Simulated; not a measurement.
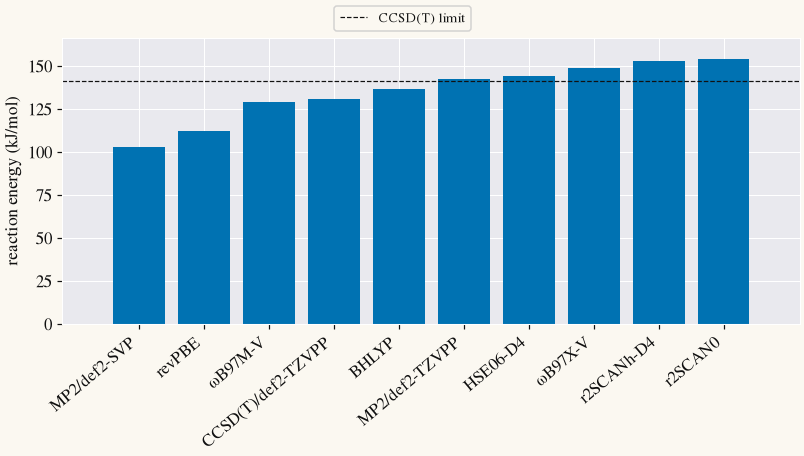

Electronic reaction energy of BSiNH₅F (B[SiH](N)F) → BH₂F (BF) + SiNH₃ (N[SiH]) [singlet] (SMILES in brackets) at several levels (functionals in def2-TZVPP unless a basis is named), isolated molecules at PBE0-D4 triple-zeta geometries, minima by their frequencies, no zero-point or thermal terms. The line is frozen-core CCSD(T) at the basis limit (MP2 extrapolated from triple and quadruple zeta, plus CCSD(T) less MP2 in a smaller set). No dispersion term is added to revPBE, BHLYP and r2SCAN0. The distance of MP2/def2-SVP, CCSD(T)/def2-TZVPP and MP2/def2-TZVPP to the limit includes basis error. The limit lies 10.2 kJ/mol from CCSD(T)/def2-TZVPP, so the line itself is uncertain by a part of that.

Q: What do zero-point energy and temperature add?

A: Zero-point change −5.5 kJ/mol; at 298.15 K and 1 bar the CCSD(T) limit plus thermal terms gives an enthalpy of reaction of 137.5 and a free energy of 94.2 kJ/mol (harmonic PBE0-D4 modes, ideal gas).

Q: Which level comes closest to the line (CCSD(T) limit), and which misses most?

A: Closest MP2/def2-TZVPP (142.4 kJ/mol), against 141.1 kJ/mol; farthest MP2/def2-SVP (102.9 kJ/mol).
